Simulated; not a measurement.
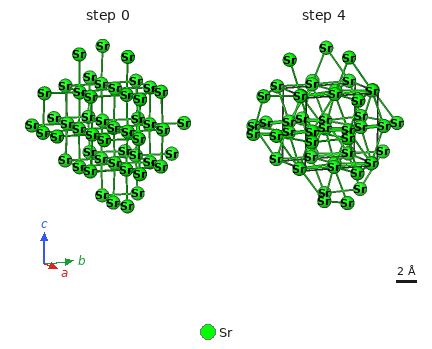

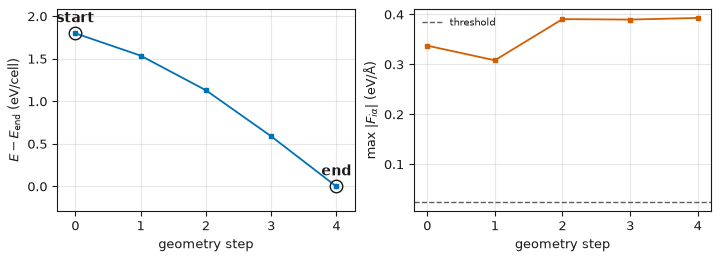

First and last geometry of a relaxation of crystalline Sr (a generated structure, set up in P1) (coarse preliminary run), with the history of the run. The picture is a ball-and-stick view of the cell of the calculation, seen slightly off an axis.

All numbers below come from DFT PBE, scalar-relativistic, plane waves, PAW. (plane-wave cutoff 420 eV; k-point mesh 4 × 4 × 4; occupations gaussian; smearing width 0.2 eV; no spin polarisation; cell and atoms relaxed; force threshold 0.025 eV/Å; at most 60 steps)

> What do the curves and the structures tell?

The run was cut off at its time limit before the relaxation converged, so the last structure is only a point on the way. The atom that moves furthest relative to the cell is a Sr atom (0.71 Å roughly along [−1 −3 1]). The drawn cell changes as follows: a 7.900 → 7.566 Å (−4.2 %), b 7.742 → 7.931 Å (+2.4 %), c 7.755 → 7.555 Å (−2.6 %), α 89.4° → 88.9°, β 89.5° → 88.3°, γ 92.0° → 93.7°; the volume changes by −4.6 %. Some distances before and after: Sr–Sr 5.365 → 4.140 Å, Sr–Sr 5.390 → 4.364 Å, Sr–Sr 5.407 → 4.534 Å, Sr–Sr 5.352 → 4.494 Å. Bond angles that change, for instance: Sr–Sr–Sr 177.6° → 139.9°, Sr–Sr–Sr 175.9° → 138.5°, Sr–Sr–Sr 175.3° → 141.1°. The space group stays P1 (No. 1). After 4 geometry steps the energy has fallen by 1.801 eV per cell of the calculation. Largest force component: 0.34 eV/Å at the start, 0.39 eV/Å at the end. The pressure goes from −0.12 to 0.03 GPa.

The PBE cell relaxation behind this (8 atoms in its input) was stopped at its time limit after 9.5 min of wall time on one thread of Intel Xeon at 2.5 GHz (Skylake/Cascade Lake), with a peak memory of 0.87 GiB. The command was `dft run input.yaml --threads 1 --pin off --max-ram 2560MiB --backend cpu --events-out ev --progress --plain --runs-dir out`. The host was shared, so the time is rough. The program was a development build.
